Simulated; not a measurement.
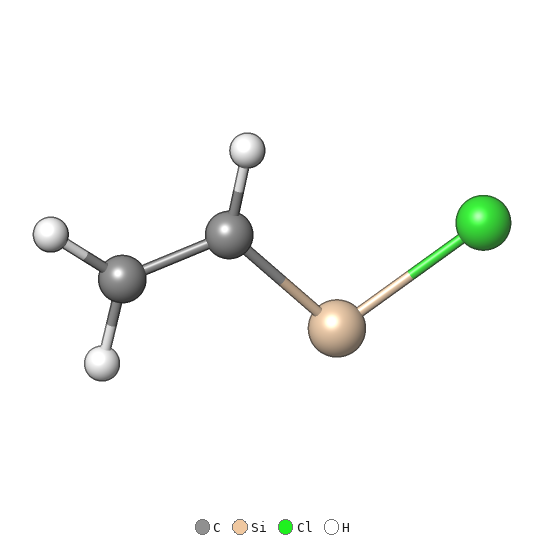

Computed geometry: PBE0-D4/def2-TZVP optimisation. No frequency run is at hand to confirm it as a minimum. Properties computed with RKS PBE0-D4/def2-TZVPP.

Q: Estimate the HOMO energy (Kohn–Sham orbital).

A: −6.76 eV.

Q: Give the dispersion correction at this level.

A: −13.8 kJ/mol.

Q: What is the HOMO–LUMO gap?

A: 4.10 eV.

Time and hardware: the PBE0-D4/def2-TZVPP run behind this (7 atoms in its input) took 2.2 s of wall time on 2 threads of Arm Neoverse V2. The host was shared, and the program was a development build.
